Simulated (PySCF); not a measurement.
# CH₇Ge₂NSi: NMR shifts at several levels of theory

Aim: compute the NMR shifts of CH₇Ge₂NSi (`N#[C][GeH2][GeH2][SiH3]`) at several levels, and see how far they spread and what each costs.

The runs use PySCF 2.14.0, with density-fitted response routines of our own; the level of theory stands in each step. All values are computed, except where a source is named. Atoms are numbered from 0 throughout.

### 1 The starting structure

12 atoms, charge 0, multiplicity 1; geometry from: GFN2-xTB. The atoms were then displaced at random by about 0.01 Å, so the start is not that level's minimum.

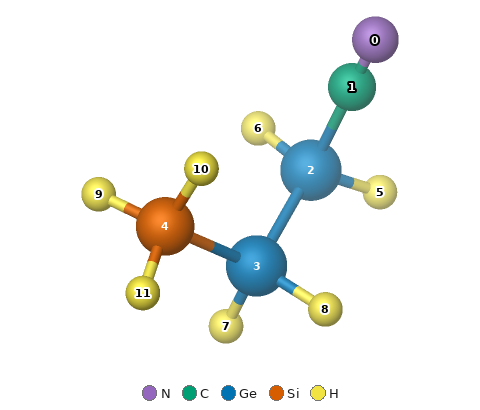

As it starts; nitrogen purple, carbon teal, germanium blue, silicon orange, hydrogen yellow, atoms numbered; sticks join atoms by distance.

### 2 Optimising the geometry at PBE0-D3(BJ)/def2-SVP

Job settings and geometry (Å):

```
{"job": {"xc": "PBE0", "basis": "def2-SVP", "d3": "d3bj", "grid": 1, "shake": 0.01, "kind": "geom"}, "charge": 0, "multiplicity": 1}
N      1.423850     3.149820     0.039850
C      1.598540     2.044120    -0.025370
Ge     1.819350     0.145360    -0.106260
Ge    -0.136680    -0.974530     0.591120
Si    -2.204460    -0.348880    -0.424760
H      3.093520    -0.054330     0.711210
H      2.282170    -0.057540    -1.532180
H      0.182950    -2.444530     0.454210
H     -0.167760    -0.834850     2.124070
H     -2.148130    -0.652780    -1.834160
H     -2.412880     1.089600    -0.215140
H     -3.290790    -1.089720     0.208380
```

Command:

```console
> OMP_NUM_THREADS=1 python probes_run.py task.json out
```

This one command runs all jobs of the session in turn.

Standard output:

```text
step   0  E = -4539.10647384  max force = 0.105385
step   1  E = -4539.11643720  max force = 0.011046
step   2  E = -4539.11688730  max force = 0.002650
step   3  E = -4539.11702269  max force = 0.001771
step   4  E = -4539.11711029  max force = 0.002559
step   5  E = -4539.11715283  max force = 0.001397
step   6  E = -4539.11716268  max force = 0.000278
optimisation converged
```

Run time: 80 s. Hardware: 1 thread of Arm Neoverse V1, shared host; peak memory 0.63 GiB.

Along the way:

```csv
step,energy from step 0 (eV),largest force component (eV/Å)
0,0.0000,5.4191
1,-0.2711,0.5680
2,-0.2834,0.1363
3,-0.2870,0.0911
4,-0.2894,0.1316
5,-0.2906,0.0718
6,-0.2909,0.0143
```

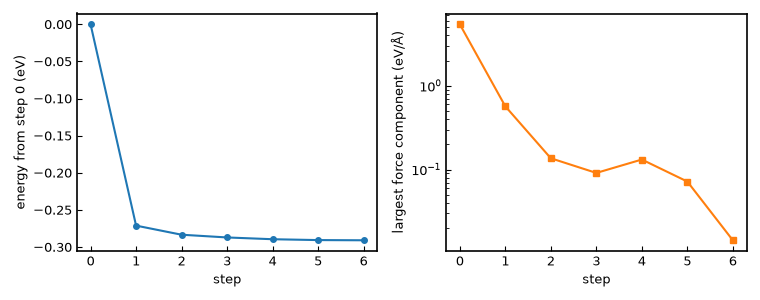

Energy and largest force along the relaxation.

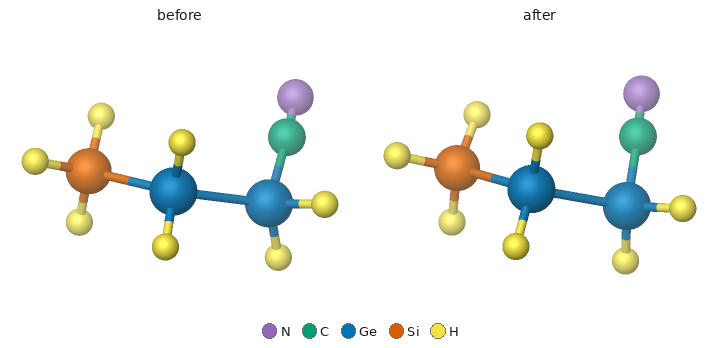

The geometry before (left) and after (right).

Close pairs (by a distance rule), those that changed most:

```csv
bond,before (Å),after (Å),change (Å)
Ge2–Ge3,2.359,2.425,+0.066
Si4–H9,1.443,1.494,+0.051
N0–C1,1.121,1.160,+0.039
Si4–H11,1.459,1.493,+0.034
Ge3–H7,1.511,1.541,+0.030
Si4–H10,1.469,1.492,+0.023
Ge2–H6,1.513,1.536,+0.023
C1–Ge2,1.913,1.932,+0.018
```

The next job starts from the end point, and lists it.

```csv
at the end point,value
point group (found at 0.08 Å tolerance),C1
"rotational constants (GHz, main isotopes)","2.059, 0.987, 0.748"
dipole moment (D),3.78
```

### 3 NMR shieldings: PBE0/6-31G*

Job settings and geometry (Å):

```
{"job": {"kind": "nmr", "xc": "PBE0", "basis": "6-31G*", "pop": true}, "charge": 0, "multiplicity": 1}
N      1.308500     3.026942    -0.199090
C      1.607515     1.910049    -0.293542
Ge     1.991556     0.021284    -0.422645
Ge     0.015618    -1.094014     0.434144
Si    -1.869500    -0.224421    -0.734596
H      3.279793    -0.207727     0.380265
H      2.234244    -0.249019    -1.914978
H      0.184898    -2.608626     0.206415
H     -0.063964    -0.822191     1.947053
H     -1.705347    -0.537251    -2.186500
H     -1.917880     1.254006    -0.541944
H     -3.130238    -0.846786    -0.231427
```

Level: GIAO PBE0/6-31G* NMR shielding, non-relativistic, gas phase.

Standard output:

```text
coarse grid: 48848 points
cycle   1  E = -4539.1463266276  dE = -1.068e+00  |g| = 5.890e-01  |ddm| = 3.368e+00
cycle   2  E = -4539.0097973707  dE =  1.365e-01  |g| = 9.815e-01  |ddm| = 1.076e+00
cycle   3  E = -4539.1862905345  dE = -1.765e-01  |g| = 2.675e-01  |ddm| = 7.845e-01
cycle   4  E = -4539.2007564215  dE = -1.447e-02  |g| = 2.300e-02  |ddm| = 1.723e-01
cycle   5  E = -4539.2008564122  dE = -9.999e-05  |g| = 4.803e-03  |ddm| = 2.313e-02
cycle   6  E = -4539.2008647421  dE = -8.330e-06  |g| = 8.015e-04  |ddm| = 7.867e-03
final grid: 97808 points
cycle   7  E = -4539.2008957812  dE =  1.653e-07  |g| = 1.270e-03  |ddm| = 2.031e-03
cycle   8  E = -4539.2008944170  dE =  1.364e-06  |g| = 2.811e-03  |ddm| = 2.690e-03
cycle   9  E = -4539.2008961237  dE = -1.707e-06  |g| = 3.048e-04  |ddm| = 1.826e-03
cycle  10  E = -4539.2008961464  dE = -2.273e-08  |g| = 3.106e-05  |ddm| = 2.973e-04
cycle  11  E = -4539.2008961465  dE = -1.437e-10  |g| = 3.201e-06  |ddm| = 2.595e-05
converged SCF energy = -4539.2008961465

GIAO shielding tensors (ppm)
atom      isotropic    diamagn.    paramagn.     s11        s22        s33       span
  0 N      -63.191     337.504    -400.695   -248.306   -244.345    303.078    551.384
  1 C       84.738     256.573    -171.834    -20.411    -16.236    290.862    311.273
  2 Ge    1758.333    2760.864   -1002.531   1732.093   1759.432   1783.476     51.383
  3 Ge    1812.021    2761.411    -949.390   1797.284   1811.295   1827.485     30.201
  4 Si     481.625     882.600    -400.974    477.302    481.023    486.552      9.250
  5 H       27.287      27.163       0.124     20.523     21.965     39.372     18.849
  6 H       27.421      28.491      -1.070     21.384     22.007     38.872     17.488
  7 H       28.170      28.893      -0.723     21.506     22.563     40.441     18.935
  8 H       28.007      30.022      -2.015     21.351     22.687     39.984     18.633
  9 H       28.030      30.305      -2.275     24.269     26.215     33.606      9.337
 10 H       27.719      31.535      -3.815     23.582     26.740     32.836      9.254
 11 H       28.005      29.291      -1.286     24.178     25.440     34.396     10.217
```

It took 15 s on 1 thread of Arm Neoverse V1, shared host; peak memory 0.84 GiB.

The references, computed at this level on geometries of the same kind, shield at (ppm): 1H TMS 31.96, 13C TMS 194.1, 29Si TMS 418.1, 15N NH3 259.4, 73Ge GeMe4 1541. Their shielding less the atom's gives the shift. The references are single molecules in the gas phase, so shifts against H2O, NH3, PH3, H3PO4 or CFCl3 are not on the usual liquid scales and can be off by tens of ppm. Atoms listed in one row are averaged.

```csv
atoms,environment,σ (ppm),δ (ppm)
C1,nitrile carbon,84.7,109.4
"H5, H6","hydrogen on a germanium bonded to C, Ge",27.35,4.61
"H9, H10, H11",hydrogen on a silicon bonded to Ge,27.92,4.05
"H7, H8","hydrogen on a germanium bonded to Ge, Si",28.09,3.87
N0,nitrile nitrogen,-63.2,322.6
Ge2,"germanium bonded to C, Ge, 2 H",1758,-217
Ge3,"germanium bonded to Ge, Si, 2 H",1812,-271
Si4,"silicon bonded to Ge, 3 H",481.6,-63.5
```

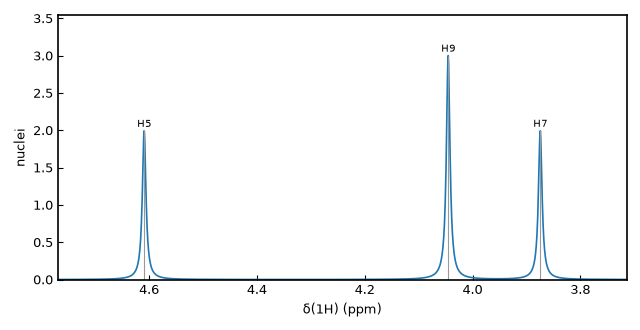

1H lines at the computed shifts, without couplings. Lines are broadened to a width of 0.01 ppm (Lorentzian).

The run also stored atomic charges by several schemes (e):

```csv
atoms,Mulliken,IAO,Hirshfeld,ESP fit
N0,-0.27,-0.20,-0.20,-0.38
C1,0.14,-0.12,-0.04,0.19
Ge2,-0.05,0.35,0.25,0.10
Ge3,-0.14,0.08,0.12,0.06
Si4,0.20,0.31,0.21,0.15
```

IAO charges:

```csv
atom,value (e)
N0,-0.20
C1,-0.12
Ge2,0.35
Ge3,0.08
Si4,0.31
H5,-0.04
H6,-0.05
H7,-0.04
H8,-0.04
H9,-0.09
H10,-0.08
H11,-0.08
```

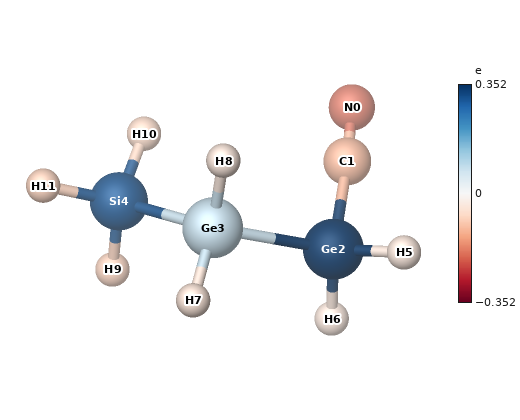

IAO charges, as colours on the atoms.

Mayer bond orders: N0–C1 2.78, C1–Ge2 0.99, Ge2–Ge3 0.94, Ge3–Si4 0.93.

### 4 Shielding tensors: PBE0/def2-SVP

The job, as its differences from that of step 3:

```diff
@@ -1,2 +1,2 @@
-{"job": {"kind": "nmr", "xc": "PBE0", "basis": "6-31G*", "pop": true}, "charge": 0, "multiplicity": 1}
+{"job": {"kind": "nmr", "xc": "PBE0", "basis": "def2-SVP", "pop": true}, "charge": 0, "multiplicity": 1}
 N      1.308500     3.026942    -0.199090
```

With the program's defaults for keys left out, this is: GIAO PBE0/def2-SVP NMR shielding, non-relativistic, gas phase.

Standard output:

```text
coarse grid: 48848 points
cycle   1  E = -4539.0483793794  dE = -1.109e+00  |g| = 5.878e-01  |ddm| = 3.478e+00
cycle   2  E = -4538.9006457875  dE =  1.477e-01  |g| = 9.976e-01  |ddm| = 1.059e+00
cycle   3  E = -4539.0922198217  dE = -1.916e-01  |g| = 2.639e-01  |ddm| = 7.891e-01
cycle   4  E = -4539.1063071640  dE = -1.409e-02  |g| = 2.367e-02  |ddm| = 1.768e-01
cycle   5  E = -4539.1064115624  dE = -1.044e-04  |g| = 4.852e-03  |ddm| = 2.568e-02
cycle   6  E = -4539.1064203148  dE = -8.752e-06  |g| = 8.907e-04  |ddm| = 8.145e-03
final grid: 97808 points
cycle   7  E = -4539.1064063506  dE =  7.592e-08  |g| = 1.183e-03  |ddm| = 2.218e-03
cycle   8  E = -4539.1064055148  dE =  8.358e-07  |g| = 2.316e-03  |ddm| = 2.414e-03
cycle   9  E = -4539.1064066195  dE = -1.105e-06  |g| = 4.217e-04  |ddm| = 1.592e-03
cycle  10  E = -4539.1064066616  dE = -4.204e-08  |g| = 3.734e-05  |ddm| = 3.603e-04
cycle  11  E = -4539.1064066618  dE = -2.465e-10  |g| = 3.097e-06  |ddm| = 3.488e-05
converged SCF energy = -4539.1064066618

GIAO shielding tensors (ppm)
atom      isotropic    diamagn.    paramagn.     s11        s22        s33       span
  0 N      -72.619     327.485    -400.104   -259.607   -258.618    300.369    559.976
  1 C       79.829     270.435    -190.606    -27.657    -23.623    290.767    318.424
  2 Ge    1735.565    2754.755   -1019.190   1699.694   1719.067   1787.935     88.241
  3 Ge    1759.624    2757.366    -997.742   1746.618   1762.937   1769.317     22.699
  4 Si     500.510     880.715    -380.205    490.931    494.319    516.279     25.348
  5 H       26.878      27.347      -0.469     20.224     21.572     38.837     18.612
  6 H       27.070      28.304      -1.234     21.085     21.733     38.391     17.306
  7 H       27.729      28.929      -1.201     21.212     22.138     39.836     18.625
  8 H       27.588      29.785      -2.197     21.028     22.284     39.452     18.424
  9 H       27.639      29.740      -2.102     23.964     25.712     33.240      9.276
 10 H       27.303      30.833      -3.531     23.282     26.233     32.392      9.110
 11 H       27.442      28.842      -1.400     23.642     24.828     33.856     10.214
```

It took 16 s on 1 thread of Arm Neoverse V1, shared host; peak memory 1 GiB.

This run: δ C1 113.9, N0 342.5, Ge2 -277, Ge3 -301, H5 4.37, H9 3.88 ppm (means over like atoms).

### 5 Shielding tensors: PBE0/def2-TZVP

The job, as its differences from that of step 4:

```diff
@@ -1,2 +1,2 @@
-{"job": {"kind": "nmr", "xc": "PBE0", "basis": "def2-SVP", "pop": true}, "charge": 0, "multiplicity": 1}
+{"job": {"kind": "nmr", "xc": "PBE0", "basis": "def2-TZVP", "pop": true}, "charge": 0, "multiplicity": 1}
 N      1.308500     3.026942    -0.199090
```

With the program's defaults for keys left out, this is: GIAO PBE0/def2-TZVP NMR shielding, non-relativistic, gas phase.

Standard output:

```text
coarse grid: 48848 points
cycle   1  E = -4539.7498731324  dE = -1.056e+00  |g| = 9.464e-01  |ddm| = 2.764e+00
cycle   2  E = -4539.5772166215  dE =  1.727e-01  |g| = 1.351e+00  |ddm| = 1.106e+00
cycle   3  E = -4539.8031467692  dE = -2.259e-01  |g| = 4.138e-01  |ddm| = 8.367e-01
cycle   4  E = -4539.8383047629  dE = -3.516e-02  |g| = 3.064e-02  |ddm| = 2.000e-01
cycle   5  E = -4539.8384606406  dE = -1.559e-04  |g| = 9.956e-03  |ddm| = 2.902e-02
cycle   6  E = -4539.8384885750  dE = -2.793e-05  |g| = 1.424e-03  |ddm| = 1.106e-02
cycle   7  E = -4539.8384891110  dE = -5.360e-07  |g| = 4.103e-04  |ddm| = 1.337e-03
final grid: 97808 points
cycle   8  E = -4539.8385117423  dE =  1.968e-08  |g| = 6.482e-04  |ddm| = 1.555e-03
cycle   9  E = -4539.8385114357  dE =  3.067e-07  |g| = 1.375e-03  |ddm| = 9.569e-04
cycle  10  E = -4539.8385118071  dE = -3.714e-07  |g| = 2.074e-04  |ddm| = 7.007e-04
cycle  11  E = -4539.8385118135  dE = -6.397e-09  |g| = 1.066e-05  |ddm| = 9.487e-05
cycle  12  E = -4539.8385118135  dE = -1.637e-11  |g| = 2.857e-06  |ddm| = 9.549e-06
converged SCF energy = -4539.8385118135

GIAO shielding tensors (ppm)
atom      isotropic    diamagn.    paramagn.     s11        s22        s33       span
  0 N      -98.962     326.904    -425.867   -298.380   -297.071    298.565    596.944
  1 C       64.019     266.930    -202.911    -51.870    -47.055    290.982    342.852
  2 Ge    1636.922    2761.692   -1124.771   1597.879   1647.380   1665.506     67.627
  3 Ge    1705.601    2759.984   -1054.383   1690.517   1705.127   1721.160     30.643
  4 Si     433.039     880.301    -447.262    426.800    431.229    441.089     14.289
  5 H       26.787      27.613      -0.826     20.175     21.552     38.633     18.457
  6 H       26.973      28.295      -1.322     21.030     21.668     38.220     17.190
  7 H       27.668      28.771      -1.104     21.221     22.061     39.720     18.498
  8 H       27.540      29.195      -1.655     21.061     22.288     39.271     18.210
  9 H       27.498      29.723      -2.225     23.928     25.577     32.988      9.060
 10 H       27.201      30.512      -3.311     23.286     26.172     32.147      8.861
 11 H       27.319      29.001      -1.682     23.662     24.726     33.567      9.905
```

It took 37 s on 1 thread of Arm Neoverse V1, shared host; peak memory 1.1 GiB.

In short: δ C1 122.6, N0 364.9, Ge2 -263, Ge3 -332, H5 4.60, H9 4.14 ppm (means over like atoms).

(Part 1 of 2 ends here.)
